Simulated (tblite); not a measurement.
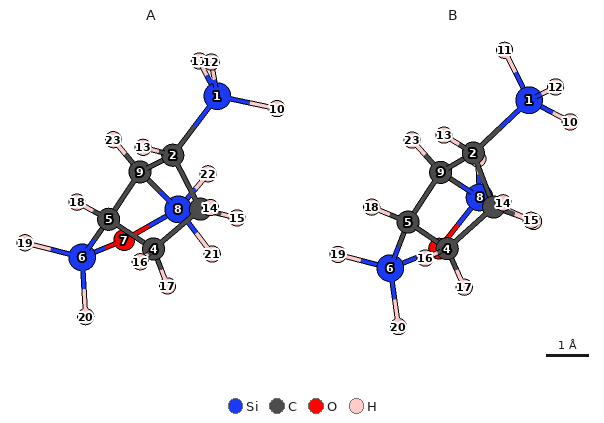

Two geometries of C$_{5}$H$_{14}$OSi$_{3}$, drawn at one scale. One is the start of a relaxation, the other its converged end. A ball-and-stick model, seen from a free direction.

All numbers below come from tblite 0.8.0, GFN2-xTB geometry optimisation, gas phase. 

### Which geometry has the lower energy?

Structure B is the relaxed one. After 127 geometry steps the energy has fallen by 31.4 kcal/mol. The atom that moves furthest after the best rigid fit is an H atom (1.20 Å). By element the largest moves are H 1.20 Å, O 0.44 Å, C 0.39 Å, Si 0.34 Å. Near-neighbour distances that change, for instance: C–Si 2.889 → 3.448 Å, C–Si 1.812 → 1.897 Å, O–Si 1.725 → 1.640 Å, C–Si 1.838 → 1.908 Å. Among the angles between lasting bonds that change: Si–O–Si 101.1° → 119.9°, C–Si–O 105.8° → 98.6°, C–C–Si 99.9° → 106.7°. Among other motions, torsion angles change about C–Si by about 45°, O–Si by about 30°, C–Si by about 25°. Cost: 5.3 s on 1 thread of Intel(R) Xeon(R) Processor @ 2.50GHz (shared host).
